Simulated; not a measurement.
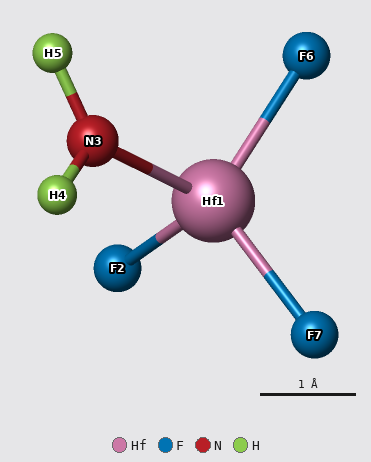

*The input geometry (ball-and-stick view, seen at a tilt; atoms are numbered from 1 in the order of the input). Sticks mark near contacts.*

**HfNH2F3: molecular dynamics (part 1 of 4)**

- system: HfNH2F3
- method: RKS r2SCAN-D4/def2-SVP

It belongs to a series of runs on one base structure; here: dynamics from the start. Figures and captions count atoms from 1; the log counts them from 0 in places.

### Input
```yaml
crystal:
  periodic: [false, false, false]
  atoms:
    - { symbol: Hf, position_ang: [0.023828, -7.7e-05, -0.031151] }
    - { symbol: F, position_ang: [0.032561, 0.000547, 1.88904] }
    - { symbol: "N", position_ang: [1.929456, 6.6e-05, -0.710422] }
    - { symbol: H, position_ang: [2.502844, -0.824479, -0.889118] }
    - { symbol: H, position_ang: [2.505875, 0.824018, -0.881939] }
    - { symbol: F, position_ang: [-0.80446, 1.618979, -0.637301] }
    - { symbol: F, position_ang: [-0.803704, -1.619054, -0.63841] }
basis:
  gaussian: { orbitals: def2-SVP }
hamiltonian:
  xc: r2scan
  dispersion: d4
md:
  timestep: 0.25
  n_steps: 150
  ensemble: nve
  temperature: 3000.0
  initial_velocities: maxwell_boltzmann
  seed: 779343
```

Command:
```bash
dft run input.yaml --threads 2 --pin off --max-ram 3072MiB --backend cpu --events-out ev --progress --plain --runs-dir out
```

### The program's output
```
Engine: dft, aarch64-unknown-linux-gnu
Functional definition: r2SCAN
  parameter k0 = 0.174
  parameter k1 = 0.065
  parameter a1 = 4.9479
  exchange = r2scan_x(k0 = k0, k1 = k1, a1 = a1)
  correlation = r2scan_c
1046 factors; their error is unknown
mean field evaluation 1: about -10964.5355 eV, gradient 8.3e1 eV
mean field evaluation 2: about -10892.0912 eV, gradient 2.0e2 eV
mean field evaluation 4: about -10976.8887 eV, gradient 7.1e0 eV
mean field evaluation 8: about -10976.9996 eV, gradient 1.1e-1 eV
mean field evaluation 16: about -10976.9117 eV, gradient 5.8e-4 eV
mean field -10976.91171420 eV, -403.3940650787 hartree, gradient 2.5e-5 eV, S^2 0.000000; 0 other end points of the search recorded, 0 dependent functions left out
the calculation of the forces begins
reference -10976.91174197 eV, -403.3940660995 hartree; 24, 24 occupied and 74, 74 virtual orbitals, 1046 factors
md step     0: t =     0.00 fs  T =  3000.0 K  F+E_penalty+E_count = -10976.93785779 eV  E_kin = 1.938900 eV  conserved = -10974.99895781 eV  (29 SCF iters)
these checks for a lower state are left out or cut short: starts, cluster_reference, orbital_swaps, neighbouring_geometries, increment
1046 factors; their error is unknown
mean field -10976.89934235 eV, -403.3936104217 hartree, gradient 8.3e-6 eV, S^2 0.000000; 0 other end points of the search recorded, 0 dependent functions left out
the calculation of the forces begins
reference -10976.89937013 eV, -403.3936114426 hartree; 24, 24 occupied and 74, 74 virtual orbitals, 1046 factors
md step     1: t =     0.25 fs  T =  2980.8 K  F+E_penalty+E_count = -10976.92550094 eV  E_kin = 1.926519 eV  conserved = -10974.99898227 eV  (31 SCF iters)
[... from here on the SCF iterations and repeated set-up lines of each step are left out, up to the last step ...]
md step     2: t =     0.50 fs  T =  2924.1 K  F+E_penalty+E_count = -10976.88862180 eV  E_kin = 1.889876 eV  conserved = -10974.99874600 eV  (31 SCF iters)
md step     3: t =     0.75 fs  T =  2836.3 K  F+E_penalty+E_count = -10976.83130138 eV  E_kin = 1.833083 eV  conserved = -10974.99821883 eV  (30 SCF iters)
md step     4: t =     1.00 fs  T =  2730.1 K  F+E_penalty+E_count = -10976.76191355 eV  E_kin = 1.764462 eV  conserved = -10974.99745205 eV  (31 SCF iters)
md step     5: t =     1.25 fs  T =  2623.6 K  F+E_penalty+E_count = -10976.69225772 eV  E_kin = 1.695654 eV  conserved = -10974.99660340 eV  (31 SCF iters)
md step     6: t =     1.50 fs  T =  2536.4 K  F+E_penalty+E_count = -10976.63518373 eV  E_kin = 1.639279 eV  conserved = -10974.99590463 eV  (30 SCF iters)
md step     7: t =     1.75 fs  T =  2484.3 K  F+E_penalty+E_count = -10976.60117634 eV  E_kin = 1.605598 eV  conserved = -10974.99557798 eV  (30 SCF iters)
md step     8: t =     2.00 fs  T =  2474.7 K  F+E_penalty+E_count = -10976.59513333 eV  E_kin = 1.599403 eV  conserved = -10974.99573033 eV  (30 SCF iters)
md step     9: t =     2.25 fs  T =  2504.3 K  F+E_penalty+E_count = -10976.61481674 eV  E_kin = 1.618518 eV  conserved = -10974.99629883 eV  (31 SCF iters)
md step    10: t =     2.50 fs  T =  2560.2 K  F+E_penalty+E_count = -10976.65174425 eV  E_kin = 1.654659 eV  conserved = -10974.99708546 eV  (31 SCF iters)
md step    11: t =     2.75 fs  T =  2624.5 K  F+E_penalty+E_count = -10976.69404430 eV  E_kin = 1.696189 eV  conserved = -10974.99785491 eV  (31 SCF iters)
md step    12: t =     3.00 fs  T =  2679.1 K  F+E_penalty+E_count = -10976.72990094 eV  E_kin = 1.731473 eV  conserved = -10974.99842823 eV  (30 SCF iters)
md step    13: t =     3.25 fs  T =  2710.1 K  F+E_penalty+E_count = -10976.75023468 eV  E_kin = 1.751506 eV  conserved = -10974.99872881 eV  (31 SCF iters)
md step    14: t =     3.50 fs  T =  2709.5 K  F+E_penalty+E_count = -10976.74994171 eV  E_kin = 1.751172 eV  conserved = -10974.99876935 eV  (31 SCF iters)
md step    15: t =     3.75 fs  T =  2675.5 K  F+E_penalty+E_count = -10976.72781483 eV  E_kin = 1.729201 eV  conserved = -10974.99861352 eV  (31 SCF iters)
md step    16: t =     4.00 fs  T =  2610.8 K  F+E_penalty+E_count = -10976.68567189 eV  E_kin = 1.687331 eV  conserved = -10974.99834056 eV  (31 SCF iters)
md step    17: t =     4.25 fs  T =  2520.8 K  F+E_penalty+E_count = -10976.62722428 eV  E_kin = 1.629206 eV  conserved = -10974.99801781 eV  (31 SCF iters)
md step    18: t =     4.50 fs  T =  2412.8 K  F+E_penalty+E_count = -10976.55706761 eV  E_kin = 1.559373 eV  conserved = -10974.99769428 eV  (51 SCF iters)
md step    19: t =     4.75 fs  T =  2293.9 K  F+E_penalty+E_count = -10976.47993357 eV  E_kin = 1.482535 eV  conserved = -10974.99739906 eV  (31 SCF iters)
md step    20: t =     5.00 fs  T =  2170.9 K  F+E_penalty+E_count = -10976.40022529 eV  E_kin = 1.403079 eV  conserved = -10974.99714585 eV  (31 SCF iters)
md step    21: t =     5.25 fs  T =  2049.9 K  F+E_penalty+E_count = -10976.32178157 eV  E_kin = 1.324843 eV  conserved = -10974.99693812 eV  (31 SCF iters)
md step    22: t =     5.50 fs  T =  1935.7 K  F+E_penalty+E_count = -10976.24779573 eV  E_kin = 1.251022 eV  conserved = -10974.99677409 eV  (31 SCF iters)
md step    23: t =     5.75 fs  T =  1832.2 K  F+E_penalty+E_count = -10976.18082376 eV  E_kin = 1.184175 eV  conserved = -10974.99664876 eV  (31 SCF iters)
md step    24: t =     6.00 fs  T =  1742.7 K  F+E_penalty+E_count = -10976.12283996 eV  E_kin = 1.126283 eV  conserved = -10974.99655688 eV  (31 SCF iters)
md step    25: t =     6.25 fs  T =  1669.2 K  F+E_penalty+E_count = -10976.07530556 eV  E_kin = 1.078812 eV  conserved = -10974.99649363 eV  (31 SCF iters)
md step    26: t =     6.50 fs  T =  1613.5 K  F+E_penalty+E_count = -10976.03923362 eV  E_kin = 1.042778 eV  conserved = -10974.99645540 eV  (31 SCF iters)
md step    27: t =     6.75 fs  T =  1576.4 K  F+E_penalty+E_count = -10976.01523931 eV  E_kin = 1.018800 eV  conserved = -10974.99643978 eV  (31 SCF iters)
md step    28: t =     7.00 fs  T =  1558.3 K  F+E_penalty+E_count = -10976.00357182 eV  E_kin = 1.007126 eV  conserved = -10974.99644608 eV  (31 SCF iters)
md step    29: t =     7.25 fs  T =  1559.1 K  F+E_penalty+E_count = -10976.00412479 eV  E_kin = 1.007650 eV  conserved = -10974.99647505 eV  (31 SCF iters)
md step    30: t =     7.50 fs  T =  1578.1 K  F+E_penalty+E_count = -10976.01642569 eV  E_kin = 1.019897 eV  conserved = -10974.99652899 eV  (31 SCF iters)
md step    31: t =     7.75 fs  T =  1613.8 K  F+E_penalty+E_count = -10976.03960412 eV  E_kin = 1.042993 eV  conserved = -10974.99661159 eV  (31 SCF iters)
md step    32: t =     8.00 fs  T =  1664.3 K  F+E_penalty+E_count = -10976.07234064 eV  E_kin = 1.075613 eV  conserved = -10974.99672772 eV  (31 SCF iters)
md step    33: t =     8.25 fs  T =  1726.6 K  F+E_penalty+E_count = -10976.11280040 eV  E_kin = 1.115917 eV  conserved = -10974.99688352 eV  (31 SCF iters)
md step    34: t =     8.50 fs  T =  1797.1 K  F+E_penalty+E_count = -10976.15855669 eV  E_kin = 1.161472 eV  conserved = -10974.99708450 eV  (31 SCF iters)
md step    35: t =     8.75 fs  T =  1870.9 K  F+E_penalty+E_count = -10976.20652217 eV  E_kin = 1.209187 eV  conserved = -10974.99733495 eV  (31 SCF iters)
md step    36: t =     9.00 fs  T =  1942.2 K  F+E_penalty+E_count = -10976.25290909 eV  E_kin = 1.255274 eV  conserved = -10974.99763482 eV  (31 SCF iters)
md step    37: t =     9.25 fs  T =  2004.2 K  F+E_penalty+E_count = -10976.29326129 eV  E_kin = 1.295285 eV  conserved = -10974.99797616 eV  (31 SCF iters)
md step    38: t =     9.50 fs  T =  2049.0 K  F+E_penalty+E_count = -10976.32261474 eV  E_kin = 1.324278 eV  conserved = -10974.99833701 eV  (31 SCF iters)
md step    39: t =     9.75 fs  T =  2069.0 K  F+E_penalty+E_count = -10976.33586785 eV  E_kin = 1.337192 eV  conserved = -10974.99867624 eV  (31 SCF iters)
md step    40: t =    10.00 fs  T =  2057.1 K  F+E_penalty+E_count = -10976.32843802 eV  E_kin = 1.329508 eV  conserved = -10974.99893005 eV  (31 SCF iters)
md step    41: t =    10.25 fs  T =  2008.7 K  F+E_penalty+E_count = -10976.29724057 eV  E_kin = 1.298225 eV  conserved = -10974.99901550 eV  (31 SCF iters)
md step    42: t =    10.50 fs  T =  1923.4 K  F+E_penalty+E_count = -10976.24192355 eV  E_kin = 1.243078 eV  conserved = -10974.99884558 eV  (31 SCF iters)
md step    43: t =    10.75 fs  T =  1806.8 K  F+E_penalty+E_count = -10976.16609410 eV  E_kin = 1.167727 eV  conserved = -10974.99836725 eV  (31 SCF iters)
md step    44: t =    11.00 fs  T =  1671.7 K  F+E_penalty+E_count = -10976.07800257 eV  E_kin = 1.080400 eV  conserved = -10974.99760285 eV  (31 SCF iters)
md step    45: t =    11.25 fs  T =  1537.0 K  F+E_penalty+E_count = -10975.99004925 eV  E_kin = 0.993361 eV  conserved = -10974.99668861 eV  (31 SCF iters)
md step    46: t =    11.50 fs  T =  1424.7 K  F+E_penalty+E_count = -10975.91663028 eV  E_kin = 0.920769 eV  conserved = -10974.99586170 eV  (31 SCF iters)
md step    47: t =    11.75 fs  T =  1354.1 K  F+E_penalty+E_count = -10975.87054756 eV  E_kin = 0.875165 eV  conserved = -10974.99538302 eV  (31 SCF iters)
md step    48: t =    12.00 fs  T =  1336.4 K  F+E_penalty+E_count = -10975.85914686 eV  E_kin = 0.863729 eV  conserved = -10974.99541782 eV  (31 SCF iters)
md step    49: t =    12.25 fs  T =  1370.8 K  F+E_penalty+E_count = -10975.88189050 eV  E_kin = 0.885940 eV  conserved = -10974.99595023 eV  (31 SCF iters)
md step    50: t =    12.50 fs  T =  1444.8 K  F+E_penalty+E_count = -10975.93058190 eV  E_kin = 0.933789 eV  conserved = -10974.99679248 eV  (31 SCF iters)
md step    51: t =    12.75 fs  T =  1538.7 K  F+E_penalty+E_count = -10975.99211713 eV  E_kin = 0.994436 eV  conserved = -10974.99768100 eV  (49 SCF iters)
md step    52: t =    13.00 fs  T =  1630.8 K  F+E_penalty+E_count = -10976.05239357 eV  E_kin = 1.054000 eV  conserved = -10974.99839342 eV  (32 SCF iters)
md step    53: t =    13.25 fs  T =  1703.4 K  F+E_penalty+E_count = -10976.09969988 eV  E_kin = 1.100886 eV  conserved = -10974.99881363 eV  (32 SCF iters)
md step    54: t =    13.50 fs  T =  1744.8 K  F+E_penalty+E_count = -10976.12658791 eV  E_kin = 1.127654 eV  conserved = -10974.99893398 eV  (32 SCF iters)
md step    55: t =    13.75 fs  T =  1750.5 K  F+E_penalty+E_count = -10976.13014462 eV  E_kin = 1.131328 eV  conserved = -10974.99881626 eV  (32 SCF iters)
md step    56: t =    14.00 fs  T =  1721.6 K  F+E_penalty+E_count = -10976.11119043 eV  E_kin = 1.112645 eV  conserved = -10974.99854504 eV  (32 SCF iters)
md step    57: t =    14.25 fs  T =  1663.1 K  F+E_penalty+E_count = -10976.07306049 eV  E_kin = 1.074860 eV  conserved = -10974.99820089 eV  (32 SCF iters)
md step    58: t =    14.50 fs  T =  1582.2 K  F+E_penalty+E_count = -10976.02041473 eV  E_kin = 1.022572 eV  conserved = -10974.99784257 eV  (32 SCF iters)
md step    59: t =    14.75 fs  T =  1486.6 K  F+E_penalty+E_count = -10975.95832587 eV  E_kin = 0.960819 eV  conserved = -10974.99750676 eV  (32 SCF iters)
md step    60: t =    15.00 fs  T =  1384.0 K  F+E_penalty+E_count = -10975.89168176 eV  E_kin = 0.894468 eV  conserved = -10974.99721329 eV  (32 SCF iters)
md step    61: t =    15.25 fs  T =  1281.0 K  F+E_penalty+E_count = -10975.82484870 eV  E_kin = 0.827880 eV  conserved = -10974.99696898 eV  (32 SCF iters)
md step    62: t =    15.50 fs  T =  1183.3 K  F+E_penalty+E_count = -10975.76152630 eV  E_kin = 0.764753 eV  conserved = -10974.99677370 eV  (32 SCF iters)
md step    63: t =    15.75 fs  T =  1095.6 K  F+E_penalty+E_count = -10975.70471664 eV  E_kin = 0.708093 eV  conserved = -10974.99662386 eV  (32 SCF iters)
md step    64: t =    16.00 fs  T =  1021.6 K  F+E_penalty+E_count = -10975.65675400 eV  E_kin = 0.660239 eV  conserved = -10974.99651456 eV  (32 SCF iters)
md step    65: t =    16.25 fs  T =   963.8 K  F+E_penalty+E_count = -10975.61936110 eV  E_kin = 0.622920 eV  conserved = -10974.99644084 eV  (32 SCF iters)
md step    66: t =    16.50 fs  T =   924.2 K  F+E_penalty+E_count = -10975.59371100 eV  E_kin = 0.597312 eV  conserved = -10974.99639852 eV  (32 SCF iters)
md step    67: t =    16.75 fs  T =   903.8 K  F+E_penalty+E_count = -10975.58048255 eV  E_kin = 0.584098 eV  conserved = -10974.99638445 eV  (32 SCF iters)
md step    68: t =    17.00 fs  T =   902.8 K  F+E_penalty+E_count = -10975.57990358 eV  E_kin = 0.583507 eV  conserved = -10974.99639673 eV  (32 SCF iters)
md step    69: t =    17.25 fs  T =   921.2 K  F+E_penalty+E_count = -10975.59177799 eV  E_kin = 0.595343 eV  conserved = -10974.99643479 eV  (32 SCF iters)
md step    70: t =    17.50 fs  T =   957.8 K  F+E_penalty+E_count = -10975.61549489 eV  E_kin = 0.618995 eV  conserved = -10974.99649966 eV  (32 SCF iters)
md step    71: t =    17.75 fs  T =  1011.0 K  F+E_penalty+E_count = -10975.65001721 eV  E_kin = 0.653423 eV  conserved = -10974.99659386 eV  (32 SCF iters)
md step    72: t =    18.00 fs  T =  1078.6 K  F+E_penalty+E_count = -10975.69385027 eV  E_kin = 0.697129 eV  conserved = -10974.99672141 eV  (32 SCF iters)
md step    73: t =    18.25 fs  T =  1157.5 K  F+E_penalty+E_count = -10975.74499188 eV  E_kin = 0.748104 eV  conserved = -10974.99688739 eV  (32 SCF iters)
md step    74: t =    18.50 fs  T =  1243.7 K  F+E_penalty+E_count = -10975.80087136 eV  E_kin = 0.803774 eV  conserved = -10974.99709691 eV  (32 SCF iters)
md step    75: t =    18.75 fs  T =  1332.1 K  F+E_penalty+E_count = -10975.85829320 eV  E_kin = 0.860940 eV  conserved = -10974.99735364 eV  (32 SCF iters)
md step    76: t =    19.00 fs  T =  1416.9 K  F+E_penalty+E_count = -10975.91341130 eV  E_kin = 0.915755 eV  conserved = -10974.99765677 eV  (32 SCF iters)
md step    77: t =    19.25 fs  T =  1491.2 K  F+E_penalty+E_count = -10975.96177791 eV  E_kin = 0.963781 eV  conserved = -10974.99799700 eV  (32 SCF iters)
md step    78: t =    19.50 fs  T =  1547.5 K  F+E_penalty+E_count = -10975.99853134 eV  E_kin = 1.000181 eV  conserved = -10974.99835009 eV  (32 SCF iters)
md step    79: t =    19.75 fs  T =  1578.4 K  F+E_penalty+E_count = -10976.01880257 eV  E_kin = 1.020130 eV  conserved = -10974.99867299 eV  (32 SCF iters)
md step    80: t =    20.00 fs  T =  1577.5 K  F+E_penalty+E_count = -10976.01840716 eV  E_kin = 1.019507 eV  conserved = -10974.99889981 eV  (32 SCF iters)
md step    81: t =    20.25 fs  T =  1540.9 K  F+E_penalty+E_count = -10975.99485915 eV  E_kin = 0.995912 eV  conserved = -10974.99894678 eV  (32 SCF iters)
md step    82: t =    20.50 fs  T =  1469.7 K  F+E_penalty+E_count = -10975.94860376 eV  E_kin = 0.949871 eV  conserved = -10974.99873310 eV  (51 SCF iters)
md step    83: t =    20.75 fs  T =  1370.8 K  F+E_penalty+E_count = -10975.88415454 eV  E_kin = 0.885940 eV  conserved = -10974.99821434 eV  (32 SCF iters)
md step    84: t =    21.00 fs  T =  1258.2 K  F+E_penalty+E_count = -10975.81061350 eV  E_kin = 0.813183 eV  conserved = -10974.99743045 eV  (31 SCF iters)
md step    85: t =    21.25 fs  T =  1151.7 K  F+E_penalty+E_count = -10975.74090597 eV  E_kin = 0.744372 eV  conserved = -10974.99653364 eV  (32 SCF iters)
md step    86: t =    21.50 fs  T =  1073.2 K  F+E_penalty+E_count = -10975.68936130 eV  E_kin = 0.693594 eV  conserved = -10974.99576715 eV  (32 SCF iters)
md step    87: t =    21.75 fs  T =  1040.7 K  F+E_penalty+E_count = -10975.66801073 eV  E_kin = 0.672631 eV  conserved = -10974.99537993 eV  (31 SCF iters)
md step    88: t =    22.00 fs  T =  1063.5 K  F+E_penalty+E_count = -10975.68287672 eV  E_kin = 0.687367 eV  conserved = -10974.99550989 eV  (31 SCF iters)
md step    89: t =    22.25 fs  T =  1138.5 K  F+E_penalty+E_count = -10975.73193562 eV  E_kin = 0.735824 eV  conserved = -10974.99611117 eV  (31 SCF iters)
md step    90: t =    22.50 fs  T =  1251.4 K  F+E_penalty+E_count = -10975.80579074 eV  E_kin = 0.808812 eV  conserved = -10974.99697884 eV  (31 SCF iters)
md step    91: t =    22.75 fs  T =  1381.5 K  F+E_penalty+E_count = -10975.89070677 eV  E_kin = 0.892855 eV  conserved = -10974.99785204 eV  (31 SCF iters)
md step    92: t =    23.00 fs  T =  1507.1 K  F+E_penalty+E_count = -10975.97252981 eV  E_kin = 0.974007 eV  conserved = -10974.99852328 eV  (31 SCF iters)
md step    93: t =    23.25 fs  T =  1610.7 K  F+E_penalty+E_count = -10976.03989507 eV  E_kin = 1.041000 eV  conserved = -10974.99889526 eV  (31 SCF iters)
md step    94: t =    23.50 fs  T =  1681.7 K  F+E_penalty+E_count = -10976.08584923 eV  E_kin = 1.086875 eV  conserved = -10974.99897407 eV  (31 SCF iters)
md step    95: t =    23.75 fs  T =  1716.1 K  F+E_penalty+E_count = -10976.10792742 eV  E_kin = 1.109101 eV  conserved = -10974.99882628 eV  (31 SCF iters)
md step    96: t =    24.00 fs  T =  1715.5 K  F+E_penalty+E_count = -10976.10726006 eV  E_kin = 1.108720 eV  conserved = -10974.99853995 eV  (31 SCF iters)
```

Cost: a run of the r2SCAN-D4/def2-SVP dynamics calculation behind this (7 atoms in its input) took 8.4 min (wall time) on 2 threads of Intel Xeon Platinum 8175M (Skylake/Cascade Lake), with a peak memory of 0.23 GiB. The host was shared, and the program was a development build.
